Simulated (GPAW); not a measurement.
**Property calculation of SF₄**

- system: SF₄, SMILES FS(F)(F)F
- method: LDA (PW92)/real-space grid, scalar-relativistic datasets (GPAW 26.7.0)

The run did not end well. The geometry comes from this level: PBE0-D4/def2-TZVP.

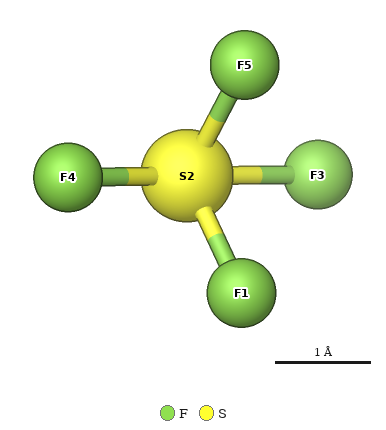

*The structure (ball-and-stick view, seen at a tilt; atoms are numbered from 1 in the order of the input).*

Bond lengths as drawn: F–S 1.55 to 1.65 Å.

## Input (mol_sp.py)
```python
import numpy as np
from ase.io import read
from ase.units import Debye
from gpaw import GPAW

# Geometry
molecule = read('mol.xyz')
molecule.center(vacuum=4.5)

# DFT calculator
calculator = GPAW(mode='fd', h=0.2, xc='LDA', eigensolver='rmm-diis', maxiter=3, txt='-')
molecule.calc = calculator

energy = molecule.get_potential_energy()
print(f'Energy: {energy:.5f} eV')
forces = molecule.get_forces()
print('Forces (eV/Ang)')
for symbol, f in zip(molecule.symbols, forces):
    print(f'{symbol:2} {f[0]:9.4f} {f[1]:9.4f} {f[2]:9.4f}')
dipole = molecule.get_dipole_moment() / Debye
print(f'Dipole: {np.linalg.norm(dipole):.3f} D')
homo, lumo = calculator.get_homo_lumo()
print(f'HOMO                    {homo:.3f} eV')
print(f'LUMO = {lumo:.3f} eV')
print(f'Gap = {lumo - homo:.3f} eV')
```

## File mol.xyz
```
5

F     -0.561200    -0.228000     1.172800
S      0.064000    -0.357400    -0.243000
F      1.536700    -0.462000     0.491400
F     -1.440100    -0.077300    -0.858200
F      0.400600     1.124600    -0.563100
```

Machine: 1 thread of Arm Neoverse V2, 112 GiB of memory available, shared host.

Launched with:
```bash
python mol_sp.py
```

## The program's output
```
__  _  _
 | _ |_)|_||  |
 |__||  | ||/\| - 26.7.0

units:  Angstrom and eV
cores:  1
OpenMP: False

Versions:
  Python: 3.12.14
  ASE:    3.29.0
  Numpy:  2.5.5
  Scipy:  1.18.1
  Libxc:  7.0.0

        _gpaw.cpython-312-aarch64-linux-gnu.so

Input parameters:
  mode=FD(),
  eigensolver=RMMDIIS(niter=1, diis_steps=1, max_buffer_mem=209715200, trial_step=None),
  h=0.2,
  maxiter=3,
  xc=XC(name='LDA')

Diagonalizing LCAO Hamiltonian
Converting LCAO to fd mode
        .----------------------------.
       /|                            |
      / |                            |
     /  |                            |
    /   |                            |
   /    |                            |
  /     |                            |
 *      |                            |
 |      |                            |
 |      |                            |
 |      |        F                   |
 |      |          SF F              |
 |      |      F                     |
 |      |                            |
 |      .----------------------------.
 |     /                            /
 |    /                            /
 |   /                            /
 |  /                            /
 | /                            /
 |/                            /
 *----------------------------*

Atoms  # Å, Bohr magnetons
|   | symbol |        x |        y |        z |    initial magnetic moments |
|---|--------|----------|----------|----------|-----------------------------|
| 0 |      F | 5.378900 | 4.734000 | 6.531000 | ( 0.0000,  0.0000,  0.0000) |
| 1 |      S | 6.004100 | 4.604600 | 5.115200 | ( 0.0000,  0.0000,  0.0000) |
| 2 |      F | 7.476800 | 4.500000 | 5.849600 | ( 0.0000,  0.0000,  0.0000) |
| 3 |      F | 4.500000 | 4.884700 | 4.500000 | ( 0.0000,  0.0000,  0.0000) |
| 4 |      F | 6.340700 | 6.086600 | 4.795100 | ( 0.0000,  0.0000,  0.0000) |

Unit cell  # Å
| periodic |         x |         y |         z |   lengths |    angles |
|----------|-----------|-----------|-----------|-----------|-----------|
|       no | 11.976800 |  0.000000 |  0.000000 | 11.976800 | 90.000000 |
|       no |  0.000000 | 10.586600 |  0.000000 | 10.586600 | 90.000000 |
|       no |  0.000000 |  0.000000 | 11.031000 | 11.031000 | 90.000000 |

Number of symmetries: 1
Symmetry operations  # r_c * U_cc + t_c -> r_c
|   | kind |            matrix            |
|---|------|------------------------------|
| 0 |  E   |  1, 0, 0,  0, 1, 0,  0, 0, 1 |

BZ-sampling:
  Number of BZ points: 1
  Number of IBZ points: 1

  Monkhorst-Pack size: [1, 1, 1]
  Monkhorst-Pack shift: [0, 0, 0]

K-points  # in reciprocal-cell coordinates
|   |                                coordinates |     weight |
|---|--------------------------------------------|------------|
| 0 | (  0.00000000,   0.00000000,   0.00000000) | 1.00000000 |

Uniform wave function grid shape: (np.int64(59), np.int64(51), np.int64(55))
Spin-components: 1 (collinear spins)
Bands:           20
Projectors:      25
Spin-degeneracy: 2
Datatype:        float64

  Storage: CPU
  Wave functions: 26_479_200 bytes (26_479_200 per core)

Parallelization:
  kpt:    1
  domain: 1
  band:   1

Density:
  Valence electrons: 34.0
  Components: 1
  Grid points: [60 52 56]
  Charge: 0.0  # |e|

Potential:
  Grid points: [60 52 56]

species:
  F:
    name:    Fluorine
    Z:       9.0
    valence: 7
    core:    2
    charge:  0.0  # [|e|]
    file:    F.LDA.gz
    compensation charges:
      type: gauss
      rc: 0.20  # [Å]
      lmax: 2
    cutoffs:
      filter: 1.14  # [Å]
      core: 0.74  # [Å]
    projectors
    | kind |    occ | energy [eV] | rcut [Å] |
    |------|--------|-------------|----------|
    |   2s |  2.000 |     -29.647 |    0.635 |
    |   2p |  5.000 |     -11.293 |    0.635 |
    |    s |        |      -2.435 |    0.635 |
    |    p |        |      15.918 |    0.635 |
    |    d |        |       0.000 |    0.635 |

    Using partial waves for F as LCAO basis

  S:
    name:    Sulfur
    Z:       16.0
    valence: 6
    core:    10
    charge:  0.0  # [|e|]
    file:    S.LDA.gz
    compensation charges:
      type: gauss
      rc: 0.24  # [Å]
      lmax: 2
    cutoffs:
      filter: 1.77  # [Å]
      core: 1.66  # [Å]
    projectors
    | kind |    occ | energy [eV] | rcut [Å] |
    |------|--------|-------------|----------|
    |   3s |  2.000 |     -17.278 |    0.974 |
    |   3p |  4.000 |      -7.106 |    0.979 |
    |    s |        |       9.933 |    0.974 |
    |    p |        |      20.105 |    0.979 |
    |    d |        |       0.000 |    0.900 |

    Using partial waves for S as LCAO basis

Reference energy: -21620.419112  # eV

eigensolver:
  RMMDIIS
  Converge bands: occupied

density mixing:
  MSR1-Mixer
  Pratt-step length: 0.05
  Maximum mixing coefficient: 0.75
  Old densities: 10
  SVD Regularization: 0.005
  Good broyden scale: 1.0
  Trust region scale: 1.0
  Backstep threshold: 4.0
  History deletion threshold: 6.0
  Fourier metric: weight=20.0, sigma=0.015

occupation numbers:
  # Zero width

FastPoissonSolver using
    Stencil: 6*3+1=19 point O(h^6) finite-difference Laplacian
    FFT axes: []
    FST axes: [np.int64(1), np.int64(2), np.int64(0)]

xc functional:
  name: None
interpolation: tri-quintic # 5. degree polynomial

Initialization done in: 0.947 s

convergence criteria:
- Maximum [total energy] change in last 3 cyles: 0.0005 eV / valence electron
- Maximum integral of absolute [dens]ity change: 0.0001 electrons / valence electron
- Maximum integral of absolute [eigenst]ate change: 4e-08 eV^2 / valence electron
maximum number of iterations: 3

SCF iterations
|iter     |     time |      energy | eigst |  dens |
|---------|----------|-------------|-------|-------|
|iter:   1| 00:00:01 |  -18.379970 | +1.20 |       |
|iter:   2| 00:00:01 |  -23.584854 | +0.42 | -0.95 |
|iter:   3| 00:00:02 |  -22.781933 | +0.38 | -1.05 |
gpaw.KohnShamConvergenceError
```

## What the run reported

```tsv
quantity	value
outcome	not converged
wall time	2.8 s
peak memory	0.44 GiB
```

## Diagnosis

Some settings of this run were drawn to be unusual or wrong (solver set to rmm-diis). The run did not converge. Its last values aren't those of a finished run.
